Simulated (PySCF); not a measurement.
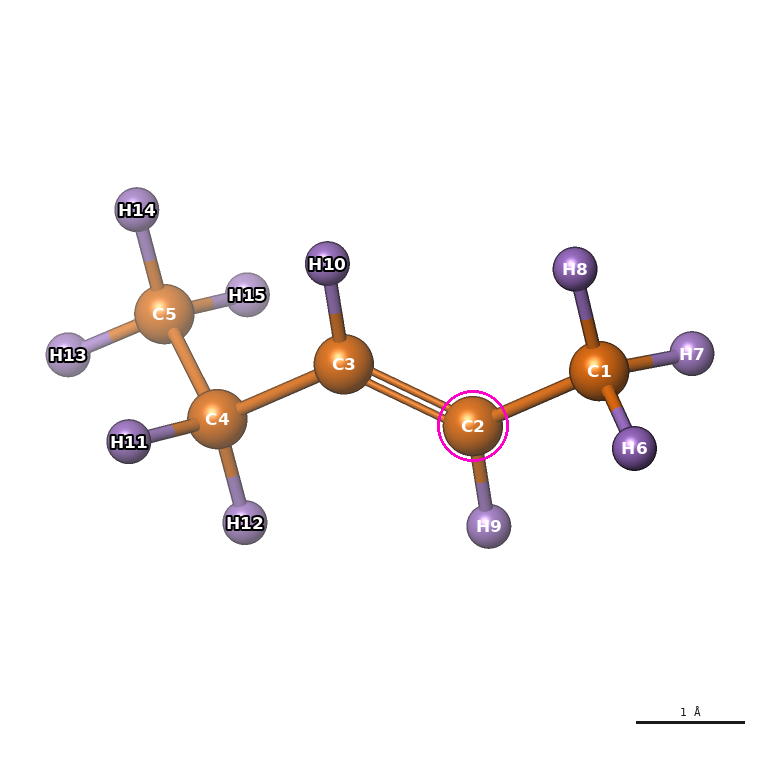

Orthographic view. Atoms fade into the background with distance from the viewer. The geometry was computed by an optimisation with PBE0-D3(BJ)/def2-SVP. No frequency run is at hand to confirm it as a minimum.

**Which atoms are bonded to the circled atom?**

The circled atom is C2; it is bonded to C1, C3, H9.

**Of C1 and H7, which is nearer the viewer?**

C1; the bond to H7 points away from the viewer, so it looks shorter than its 1.10 Å.

**Which two atoms are farthest apart in space?**

H6 and H13, 6.63 Å.

**What is the shortest path along bonds from the circled atom to H11?**

C2–C3–C4–H11, 3 bonds; through space the two are 3.21 Å apart.

Timing: the PBE0-D3(BJ)/def2-SVP geometry optimisation behind this (15 atoms in its input) took 40 s of wall time on one thread of Intel Xeon Platinum 8488C, with a peak memory of 0.51 GiB. The host was shared, so the time is rough.
